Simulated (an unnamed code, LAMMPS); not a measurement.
# Amorphous carbon (207 atoms): cheaper and dearer calculations compared, part 2 of 3

Aim: see how far forces, energy and pressure of amorphous carbon (207 atoms) move when the settings change, and what each change costs. A setting counts as converged where the r.m.s. difference of forces stays under 1 % of the r.m.s. force.

unnamed code; Kohn-Sham DFT, PBE, PAW (set soft_2), plane waves.

The cell: 207 C. The quench rate of 200 K/ps is orders of magnitude faster than experiment. The network of bonds at the start is that of the classical potential that made the cell. The Brillouin zone is sampled at Γ only, in a cell whose shortest periodic width is 13 Å.

So far. Step 4 (Functional r2SCAN (500 eV)): Forces differ from the reference by 84 meV/Å r.m.s., 5.8 % of their size; the pressure by -3.3 GPa. It took 3.3 min and 17 cycles; the reference's time can't be set against it, since the two runs asked for unlike analyses.

## Step 5: Dispersion D4

Semilocal functionals miss long-range dispersion, so a term for it is added. Such a term doesn't depend on the density, so the levels stay.

This step: Kohn-Sham DFT, PBE+D4, PAW (set soft_2), plane waves (unnamed code).

input.yaml

```yaml
crystal:
  lattice:
    - [12.7222, 0.0, 0.0]
    - [0.0, 12.7222, 0.0]
    - [0.0, 0.0, 12.7222]
  atoms:
    [... the 207 atom lines of step 3 ...]
kpoints:
  mp_grid: { grid: [1, 1, 1] }
hamiltonian:
  xc: pbe
  dispersion: d4
scf:
  occupations: { method: gaussian, width: 0.05 }
output:
  forces: true
  stress: true
  populations: true
  dos:
    method: { smearing: { sigma: 0.1 } }
    de: 0.1
    projected: { site_lists: { C: [C] } }
  eigenvalues: true
```

The run is started by

```
> dft run input.yaml --threads 4 --pin off --max-ram 8192MiB --backend cpu --events-out ev --progress --plain --runs-dir out
```

Numbers of over 12 decimals in the logs are rounded to 6 here.

Output:

```text
[...]
Crystal: 207 atoms, lattice volume = 2059.144 Å³
Basis set: ecut = 420 eV, 40243 PW (Γ), exchange–correlation on 180×180×180 points (8 copies of the dense FFT grid, shifted against one another)
Bands: 621, of which v1, the nominal top of the filled ones, is band 414 counted from 1 (413 counted from 0)
Symmetry: 1 space group operations
[...]
k-points: 1
[...]
SCF iter   1: F=—  HF=-51752.411127 eV  |F-HF|=—  |Δ(HF+E_count)|=         —  Δρ=1.69e-2  dr2=1.36e1  ethr=1.77e-3  ⟨swp⟩=5.0  Hψ=2498  notcnv=0  defer=152
[...]
SCF iter  16: F=—  HF=-51751.246085 eV  |F-HF|=—  |Δ(HF+E_count)|=   4.02e-8  Δρ=2.55e-6  dr2=2.56e-7  ethr=8.99e-11  ⟨swp⟩=2.0  Hψ=505  notcnv=0  defer=191
SCF iter  17: F=-51751.246085 eV  HF=-51751.246085 eV  |F-HF|=6.10e-8  |Δ(HF+E_count)|=   1.24e-8  Δρ=1.39e-6  dr2=7.46e-8  ethr=1.21e-11  ⟨swp⟩=22.0  Hψ=3891  notcnv=0
SCF 1 converged in 17 iterations: F = -51751.246085 eV  dr2 = 7.46e-8
[...]
SCF converged after 17 iterations
Free energy (F): -51751.246085 eV
[...]
Internal energy: -51751.094925 eV  (E = F + TS)
E sigma→0 (E₀):  -51751.170505 eV
Entropy (-TS):   -0.151159 eV (-0.730 meV/atom)
Fermi energy:    5.524996 eV
[...]
Σ components = -51751.246085   (vs F -51751.246085, Δ=0.00e0)
--- Forces (eV/Å), atoms counted from 1 ---
  atom   1  C     -0.14283288     1.41017252    -0.95964130
  atom   2  C      1.51628720    -2.40709655     0.59914084
  atom   3  C     -1.35878619    -3.19441907    -2.23161470
  atom   4  C     -1.83485973     0.16194994    -1.40874353
[...]
atom 207  C      0.65116800     0.05935000     0.77567672
  max |Σ_I F_I| component: 7.84e-5 eV/Å
--- Stress (GPa, compression-positive) ---
      -21.834127       2.499761      -1.137453
        2.499761     -27.265639       1.402233
       -1.137453       1.402233     -23.650567
  P = ⅓ Tr σ = -24.2501 GPa (-242.501 kbar)
--- Band table (eV) ---
[...]
--- Löwdin populations: 207 sites ---
  site symbol       q [e]
     0      C      3.9955
     1      C      3.9544
     2      C      3.9301
[...]
206      C      3.9332
  spilling = 0.008463 (of n_electrons = 828.000000)
```

Elapsed: 82 s, on 4 threads of Arm Neoverse V2, shared host; peak memory 3.2 GiB; 5.3 min of CPU time.

Forces differ from the reference by 9.0 meV/Å r.m.s., 0.62 % of their size; the pressure by -2.5 GPa.

## Step 6: Cutoff 300 eV

The basis is cut, and this run measures the price in accuracy. It goes from 420 to 300 eV.

This step: Kohn-Sham DFT, PBE, PAW (set soft_2), plane waves (unnamed code).

input.yaml: that of step 5 with these lines changed.

```diff
@@ -11,3 +11,2 @@
   xc: pbe
-  dispersion: d4
 scf:
@@ -23 +22,3 @@
   eigenvalues: true
+basis:
+  ecutwfc: "300 eV"
```

Output:

```text
Warning: basis.ecutwfc = 300 eV is below the records' recommended 420 eV, and the density's cutoff is lower with it unless basis.ecutrho_ratio is high enough to keep the records' density cutoff: compare with a run at a higher cutoff
[...]
Crystal: 207 atoms, lattice volume = 2059.144 Å³
Basis set: ecut = 300 eV, 24207 PW (Γ), exchange–correlation on 144×144×144 points (8 copies of the dense FFT grid, shifted against one another)
Bands: 621, of which v1, the nominal top of the filled ones, is band 414 counted from 1 (413 counted from 0)
Symmetry: 1 space group operations
[...]
k-points: 1
[...]
SCF iter   1: F=—  HF=-51695.219494 eV  |F-HF|=—  |Δ(HF+E_count)|=         —  Δρ=1.88e-2  dr2=1.37e1  ethr=1.77e-3  ⟨swp⟩=5.0  Hψ=2498  notcnv=0  defer=152
[...]
SCF iter  18: F=-51694.376613 eV  HF=-51694.376614 eV  |F-HF|=2.72e-8  |Δ(HF+E_count)|=  8.22e-10  Δρ=8.90e-7  dr2=3.35e-8  ethr=1.21e-11  ⟨swp⟩=22.0  Hψ=3771  notcnv=0
SCF 1 converged in 18 iterations: F = -51694.376613 eV  dr2 = 3.35e-8
[...]
SCF converged after 18 iterations
Free energy (F): -51694.376613 eV
[...]
Internal energy: -51694.225200 eV  (E = F + TS)
E sigma→0 (E₀):  -51694.300907 eV
Entropy (-TS):   -0.151413 eV (-0.731 meV/atom)
Fermi energy:    5.546279 eV
[...]
--- Forces (eV/Å), atoms counted from 1 ---
  atom   1  C     -0.11838665     1.40025834    -0.98859306
  atom   2  C      1.63569324    -2.27683703     0.68761369
  atom   3  C     -1.43639712    -3.26236029    -2.25029150
  atom   4  C     -1.86219804     0.21368889    -1.41280757
  atom   5  C      0.05600233    -2.89038423     0.15549408
  atom   6  C     -1.77249200     0.08257288     2.84033663
  atom   7  C     -0.90048912     2.35625266    -2.12476435
  atom   8  C      0.88876918     2.28741880    -1.10266312
  atom   9  C     -1.61052421    -0.56440387    -0.58720377
  atom  10  C     -0.49333010    -0.98535604    -0.49038226
  atom  11  C      0.44293649     0.17527245     0.20516647
  atom  12  C     -0.78263141    -1.02816307    -1.63205975
  atom  13  C      0.71630358     0.16834265    -1.23075150
  atom  14  C      0.26014003    -0.39499285    -0.00042769
[...]
atom 206  C      0.41179664     1.54129848     0.82423856
  atom 207  C      0.70376746     0.08411696     0.74590997
  max |Σ_I F_I| component: 2.71e-5 eV/Å
--- Stress (GPa, compression-positive) ---
      -18.950827       2.582275      -1.176652
        2.582276     -24.459208       1.425014
       -1.176652       1.425014     -20.754603
  P = ⅓ Tr σ = -21.3882 GPa (-213.882 kbar)
--- Band table (eV) ---
[...]
--- Löwdin populations: 207 sites ---
  site symbol       q [e]
     0      C      3.9956
     1      C      3.9543
     2      C      3.9296
[...]
206      C      3.9334
  spilling = 0.008529 (of n_electrons = 828.000000)
```

Run time: 56 s. Hardware: 4 threads; peak memory 2.1 GiB; 3.5 min of CPU time.

The program notes that the cutoff lies under the one recommended for these potentials.

Forces differ from the reference by 51 meV/Å r.m.s., 3.5 % of their size, over a tolerance of 1 %; the energy by +116 meV/atom and the pressure by +0.4 GPa. The setting is coarser than the default on purpose.

## Step 7: Functional r2SCAN (500 eV)

The meta-GGA r2SCAN uses the kinetic energy density as well as the density and its gradient. Besides, the cutoff goes from 420 to 500 eV.

This step: Kohn-Sham DFT, r2SCAN, PAW (set soft_2), plane waves (unnamed code).

input.yaml, the sections that differ from step 6:

```yaml
hamiltonian:
  xc: r2scan
output:
  forces: true
  stress: true
  populations: true
  dos:
    method: { smearing: { sigma: 0.08 } }
    de: 0.1
    projected: { site_lists: { C: [C] } }
  eigenvalues: true
# crystal, kpoints, scf: as in step 6
# basis: removed
```

Output:

```text
[...]
Crystal: 207 atoms, lattice volume = 2059.144 Å³
Basis set: ecut = 500 eV, 52299 PW (Γ), exchange–correlation on 384×384×384 points (64 copies of the dense FFT grid, shifted against one another)
Bands: 621, of which v1, the nominal top of the filled ones, is band 414 counted from 1 (413 counted from 0)
Symmetry: 1 space group operations
[...]
k-points: 1
[...]
SCF iter   1: F=—  HF=-51851.858082 eV  |F-HF|=—  |Δ(HF+E_count)|=         —  Δρ=1.76e-2  dr2=1.24e1  dr2_τ=2.55e1  ethr=1.77e-3  ⟨swp⟩=5.0  Hψ=2503  notcnv=0  defer=159
[...]
SCF iter  16: F=—  HF=-51853.912203 eV  |F-HF|=—  |Δ(HF+E_count)|=   1.73e-8  Δρ=2.08e-6  dr2=1.63e-7  dr2_τ=3.06e-9  ethr=4.95e-11  ⟨swp⟩=2.0  Hψ=504  notcnv=0  defer=191
SCF iter  17: F=-51853.912203 eV  HF=-51853.912203 eV  |F-HF|=5.90e-8  |Δ(HF+E_count)|=   8.17e-9  Δρ=1.33e-6  dr2=7.31e-8  dr2_τ=1.38e-9  ethr=1.21e-11  ⟨swp⟩=21.0  Hψ=4078  notcnv=0
SCF 1 converged in 17 iterations: F = -51853.912203 eV  dr2 = 7.31e-8
[...]
SCF converged after 17 iterations
Free energy (F): -51853.912203 eV
[...]
Internal energy: -51853.772051 eV  (E = F + TS)
E sigma→0 (E₀):  -51853.842127 eV
Entropy (-TS):   -0.140152 eV (-0.677 meV/atom)
Fermi energy:    5.458003 eV
[...]
Σ components = -51853.912203   (vs F -51853.912203, Δ=0.00e0)
--- Forces (eV/Å), atoms counted from 1 ---
  atom   1  C     -0.14518955     1.48052001    -0.98105358
  atom   2  C      1.53342230    -2.66855239     0.48481115
  atom   3  C     -1.34381207    -3.25967521    -2.37667896
  atom   4  C     -1.91770336     0.16686868    -1.51727238
[...]
atom 207  C      0.71074126     0.11907192     0.78465919
  max |Σ_I F_I| component: 1.47e-4 eV/Å
--- Stress (GPa, compression-positive) ---
      -22.504404       2.550300      -1.180882
        2.550300     -28.139097       1.405863
       -1.180882       1.405862     -24.508236
  P = ⅓ Tr σ = -25.0506 GPa (-250.506 kbar)
--- Band table (eV) ---
[...]
--- Löwdin populations: 207 sites ---
  site symbol       q [e]
     0      C      3.9999
     1      C      3.9546
     2      C      3.9239
[...]
206      C      3.9344
  spilling = 0.008582 (of n_electrons = 828.000000)
```

Wall time 3.5 min (4 threads); peak memory 6.2 GiB; 14 min of CPU time.

Forces differ from the reference by 84 meV/Å r.m.s., 5.8 % of their size; the pressure by -3.3 GPa. It took 3.5 min and 17 cycles; the reference's time can't be set against it, since the two runs asked for unlike analyses.

## Step 8: Other settings

Changed here: basis.xc_grid = 1, scf.lower_state_search = "off", scf.occupations.method = "tetrahedron_uncorrected" and scf.occupations.width removed.

This step: Kohn-Sham DFT, PBE, PAW (set soft_2), plane waves (unnamed code).

input.yaml, the sections that differ from step 7:

```yaml
hamiltonian:
  xc: pbe
scf:
  occupations: { method: tetrahedron_uncorrected }
  lower_state_search: "off"
output:
  forces: true
  stress: true
  populations: true
  dos:
    method: { smearing: { sigma: 0.1 } }
    de: 0.1
    projected: { site_lists: { C: [C] } }
  eigenvalues: true
basis:
  xc_grid: 1
# crystal, kpoints: as in step 7
```

Output:

```text
Warning: scf.occupations.method: one k-point leaves the tetrahedra no width, so the bands are filled by fermi_dirac at 0.0002 eV. In a gap the Fermi level, from which typed energy windows count, stands in the middle, and a product that sums over its own mesh keeps the tetrahedra and counts from the valence top. [...]
[...]
Crystal: 207 atoms, lattice volume = 2059.144 Å³
Basis set: ecut = 420 eV, 40243 PW (Γ)
Bands: 621, of which v1, the nominal top of the filled ones, is band 414 counted from 1 (413 counted from 0)
Symmetry: 1 space group operations
[...]
k-points: 1
[...]
SCF iter   1: F=—  HF=-51719.416223 eV  |F-HF|=—  |Δ(HF+E_count)|=         —  Δρ=1.70e-2  dr2=1.41e1  ethr=1.77e-3  ⟨swp⟩=6.0  Hψ=2683  notcnv=0  defer=103
[...]
SCF iter  66: F=—  HF=-51718.209447 eV  |F-HF|=—  |Δ(HF+E_count)|=   1.43e-9  Δρ=1.67e-6  dr2=1.36e-7  ethr=3.30e-11  ⟨swp⟩=1.0  Hψ=430  notcnv=0  defer=191
SCF iter  67: F=-51718.209447 eV  HF=-51718.209447 eV  |F-HF|=1.85e-8  |Δ(HF+E_count)|=   2.39e-9  Δρ=1.04e-6  dr2=3.98e-8  ethr=1.21e-11  ⟨swp⟩=21.0  Hψ=3471  notcnv=0
SCF 1 converged in 67 iterations: F = -51718.209447 eV  dr2 = 3.98e-8
[...]
SCF converged after 67 iterations
Free energy (F): -51718.209447 eV
[...]
Internal energy: -51718.209132 eV  (E = F + TS)
E sigma→0 (E₀):  -51718.209290 eV
Entropy (-TS):   -0.000315 eV (-0.002 meV/atom)
Fermi energy:    5.522902 eV
[...]
Σ components = -51718.209447   (vs F -51718.209447, Δ=0.00e0)
--- Forces (eV/Å), atoms counted from 1 ---
  atom   1  C     -0.12369291     1.41100793    -0.93056418
  atom   2  C      1.53091232    -2.45085960     0.55733902
  atom   3  C     -1.39812343    -3.11063531    -2.17295279
  atom   4  C     -1.84500571     0.15242002    -1.46377628
[...]
atom 207  C      0.59512909     0.16147435     0.71300236
  max |Σ_I F_I| component: 4.69e-4 eV/Å
--- Stress (GPa, compression-positive) ---
      -19.357633       2.443530      -1.108109
        2.443530     -24.819051       1.392700
       -1.108109       1.392701     -21.188182
  P = ⅓ Tr σ = -21.7883 GPa (-217.883 kbar)
--- Band table (eV) ---
[...]
--- Löwdin populations: 207 sites ---
  site symbol       q [e]
     0      C      3.9947
     1      C      3.9561
     2      C      3.9300
[...]
206      C      3.9314
  spilling = 0.008462 (of n_electrons = 828.000000)
```

The job ended after 2.6 min (4 threads; peak memory 3.1 GiB).

Notices of the run: tetrahedra set aside.

The program set the tetrahedra aside and kept another filling, so they aren't tested. Forces differ from the reference by 39 meV/Å r.m.s., 2.7 % of their size; the energy by +0.52 meV/atom. It took 2.6 min and 67 cycles; the reference's time can't be set against it, since the two runs asked for unlike analyses.

## Step 9: What each setting buys

Differences are against the plane-wave reference (Kohn-Sham DFT, PBE, PAW (set soft_2), plane waves), whose r.m.s. force component is 1.46 eV/Å. Energies are set beside the reference only for runs with its functional, potentials and electron count. The program adds a Pulay correction for the finite basis to its stress, so pressure follows the cutoff otherwise than in a code without one. Times are for 4 threads of Arm Neoverse V2, shared host. The reference's time includes ELF and grids, which some other runs skip.

| run | Δ force, r.m.s. (meV/Å) | share of r.m.s. force (%) | Δ energy (meV/atom) | Δ pressure (GPa) | cycles | time | host memory (GiB) |
| --- | --- | --- | --- | --- | --- | --- | --- |
| reference | - | - | - | - | 17 | 85 s | 3.3 |
| functional r2SCAN (500 eV) | 84.1 | 5.76 | - | -3.26 | 17 | 3.3 min | 6.2 |
| dispersion D4 | 9.00 | 0.616 | - | -2.46 | 17 | 82 s | 3.2 |
| cutoff 300 eV | 51.1 | 3.50 | 116 | 0.4 | 18 | 56 s | 2.1 |
| functional r2SCAN (500 eV) | 84.1 | 5.76 | - | -3.26 | 17 | 3.5 min | 6.2 |
| basis.xc_grid = 1, scf.lower_state_search = "off", scf.occupations.method = "tetrahedron_uncorrected" and scf.occupations.width removed | 39.4 | 2.69 | 0.522 | -1.0e-4 | 67 | 2.6 min | 3.1 |

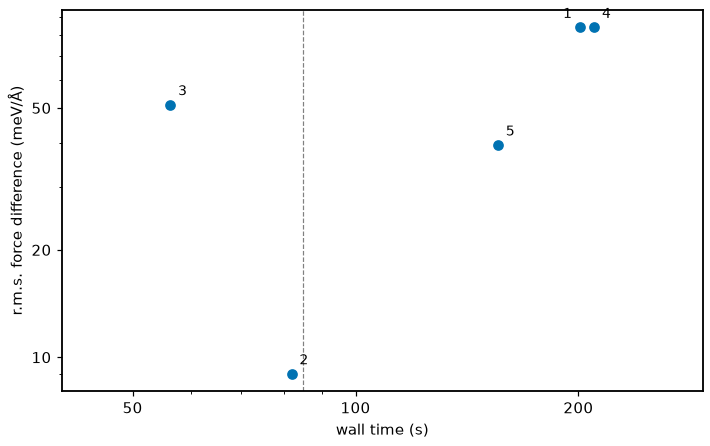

Force difference from the reference against wall time; the dashed line marks the reference's time. Points: 1 functional r2SCAN (500 eV); 2 dispersion D4; 3 cutoff 300 eV; 4 functional r2SCAN (500 eV); 5 basis.xc_grid = 1, scf.lower_state_search = "off", scf.occupations.method = "tetrahedron_uncorrected" and scf.occupations.width removed.

## Step 10: What the reference run shows

With the settings judged, the reference run is read for its physics.

Neighbours are counted within 1.85 Å (C-C).

Length of the force by element and coordination:

| element | coordination | atoms | mean length of the force (eV/Å) | spread | least | most |
| --- | --- | --- | --- | --- | --- | --- |
| C | all | 207 | 2.32 | 1.02 | 0.482 | 5.55 |
| C | 2 | 11 | 3.29 | 0.635 | 1.76 | 4.19 |
| C | 3 | 188 | 2.30 | 1.00 | 0.482 | 5.55 |
| C | 4 | 8 | 1.33 | 0.555 | 0.599 | 2.35 |

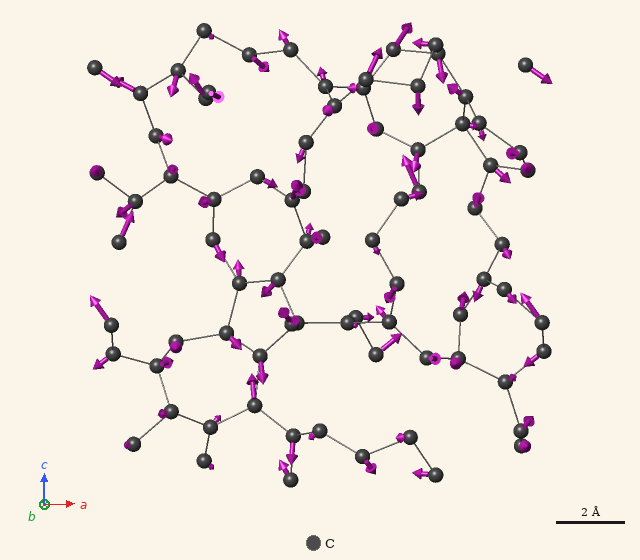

Forces as arrows; the longest in the cell is 5.55 eV/Å. Drawn is a slice 4 Å thick, seen along the normal of the ac plane. Bonds to atoms that aren't drawn are left out.

Intrinsic-atomic-orbital charges by element and coordination:

| element | coordination | atoms | mean charge (e) | spread | least | most |
| --- | --- | --- | --- | --- | --- | --- |
| C | all | 207 | 0 | 0.0301 | -0.109 | 0.0937 |
| C | 2 | 11 | -0.065 | 0.0312 | -0.109 | -0.0014 |
| C | 3 | 188 | 0.0028 | 0.0257 | -0.0677 | 0.0937 |
| C | 4 | 8 | 0.0242 | 0.0098 | 0.0165 | 0.0492 |

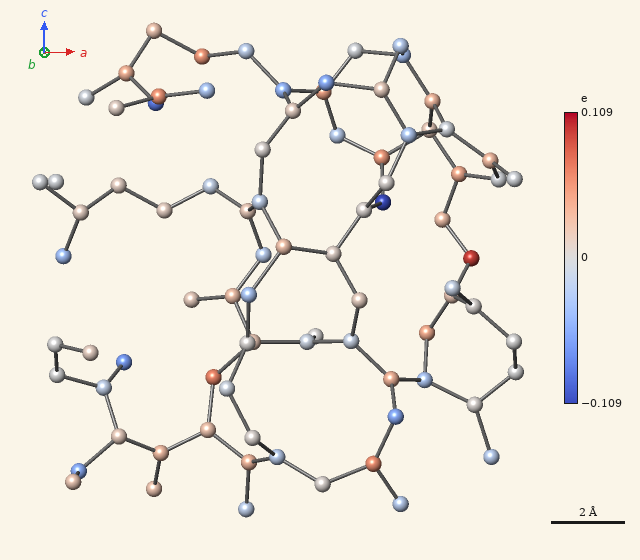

Atoms coloured by intrinsic-atomic-orbital charge. Drawn is a slice 4 Å thick, seen along the normal of the ac plane. Bonds to atoms that aren't drawn are left out.

Density of states as counts of states in windows of 1 eV (from the Fermi level), total and the larger projections:

| from (eV) | to (eV) | total | C p | C s |
| --- | --- | --- | --- | --- |
| -10 | -9 | 37.2 | 27.8 | 9.1 |
| -9 | -8 | 49.6 | 41.6 | 7.5 |
| -8 | -7 | 66.9 | 60.9 | 5.4 |
| -7 | -6 | 77.9 | 73.4 | 3.9 |
| -6 | -5 | 66.5 | 63.4 | 2.7 |
| -5 | -4 | 38.7 | 36.9 | 1.6 |
| -4 | -3 | 35.3 | 33.2 | 1.9 |
| -3 | -2 | 51.0 | 47.9 | 2.8 |
| -2 | -1 | 54.9 | 51.4 | 3.2 |
| -1 | 0 | 60.7 | 56.2 | 3.9 |
| 0 | 1 | 53.2 | 49.2 | 3.3 |
| 1 | 2 | 44.0 | 40.4 | 2.8 |
| 2 | 3 | 47.0 | 42.8 | 3.0 |
| 3 | 4 | 37.7 | 33.6 | 2.7 |
| 4 | 5 | 26.8 | 22.7 | 2.6 |

The curve was stored every 0.100 eV, coarse against its broadening of 0.08 eV, so these counts are rough.

Between -19 and -10 eV lie 292 more states.

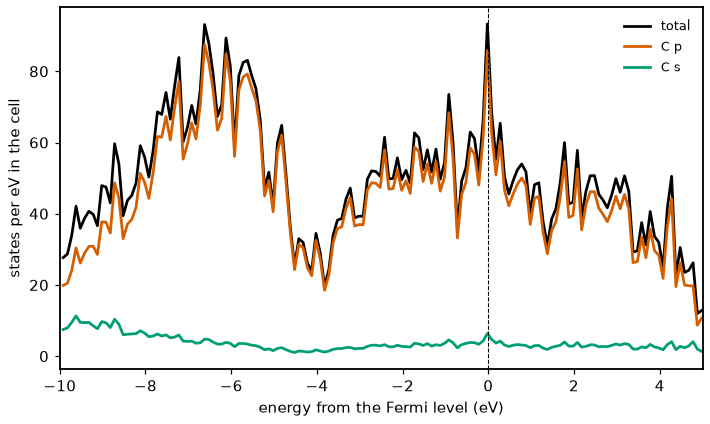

Total and projected density of states, with the broadening of the input.

The levels nearest the highest filled one (over half full), pooled over k-points and spins:

| level less the highest filled one (eV) | occupation |
| --- | --- |
| -0.130 | 2 |
| -0.0786 | 1.99 |
| -0.0712 | 1.98 |
| -0.0217 | 1.63 |
| -0.0026 | 1.27 |
| 0 | 1.22 |
| 0.0166 | 0.847 |
| 0.0209 | 0.752 |
| 0.0536 | 0.214 |
| 0.0672 | 0.104 |
| 0.134 | 0 |
| 0.157 | 0 |

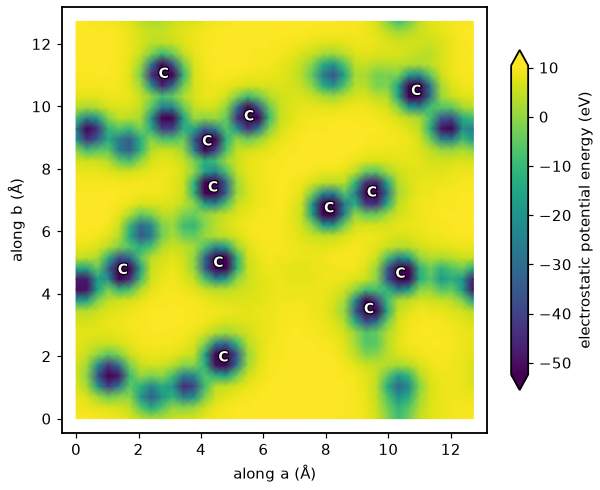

Electrostatic potential energy in the ab plane at fractional z = 0.259, with atoms of C within 0.2 Å of it. With pseudopotentials it is smooth inside the atoms' cores, unlike the true potential. The map starts off the cell's origin, so that atoms lie inside it.

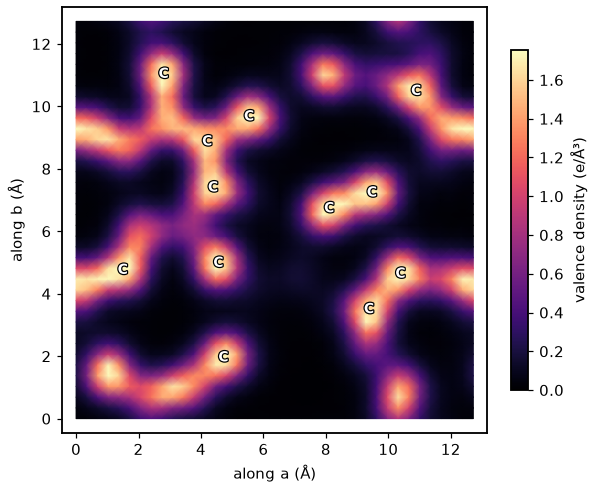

Valence density in the ab plane at fractional z = 0.259, with atoms of C within 0.2 Å of it. It is the smooth field of the valence electrons, not physical close to the nuclei. The map starts off the cell's origin, so that atoms lie inside it.

Forces differ by site in this geometry: C atoms with 2 neighbours bear 3.3 eV/Å on average, against 2.3 eV/Å for those with 3. Intrinsic-atomic-orbital charges run from -0.11 to +0.09 e. Within 0.4 eV of the Fermi level the largest share is C p (93 % of the projected weight).

(Part 2 of 3 ends here.)

[Logs are printed without paths, hosts, clocks, repeated set-up lines and the standing remarks that a program may print on its own settings, such as how far it seeks lower states.]

[Hosts, paths, dates, database ids (printed as entryN), source tags and the programs' standing remarks are cut or masked in the printed files.]
